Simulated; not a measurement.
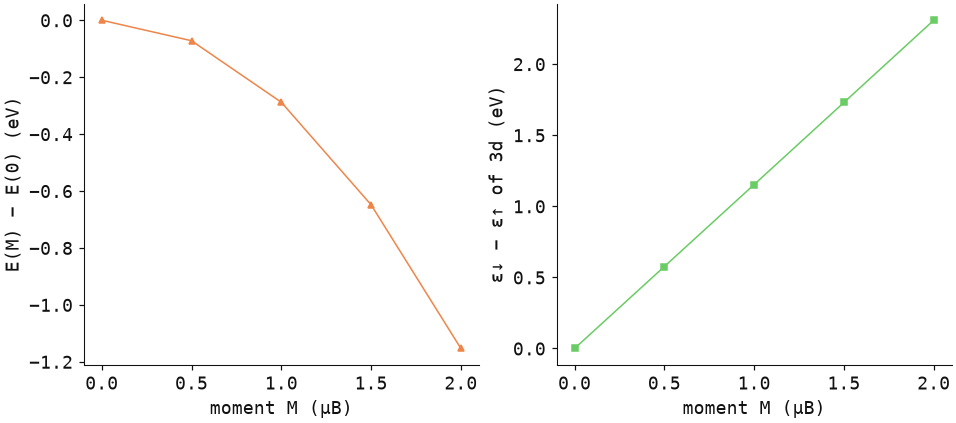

For Cu³⁺ in [Ar] 3d8, the spin moment of the 3d shell is fixed at a series of values. Level of theory: scalar-relativistic Kohn-Sham, PBEsol, spin-polarised, spherical densities, point nucleus. Computed with the in-house radial solver. The plot shows the energy and the exchange splitting.

Q: What is the spin-polarisation energy, and which exchange integral follows?

A: The energy falls with the moment, to −1.15 eV at M = 2 μB, the largest moment run, in line with Hund's first rule (at fractional spins the functional's fractional-spin error adds to the fall). A fit E = −I M²/4 gives an exchange integral I of about 1.2 eV, and the exchange splitting grows nearly in proportion to M, to 2.31 eV (1.2 eV per μB).

Cost: 5 timed runs behind this took 0.14 s of wall time each, on one thread (processor not recorded).
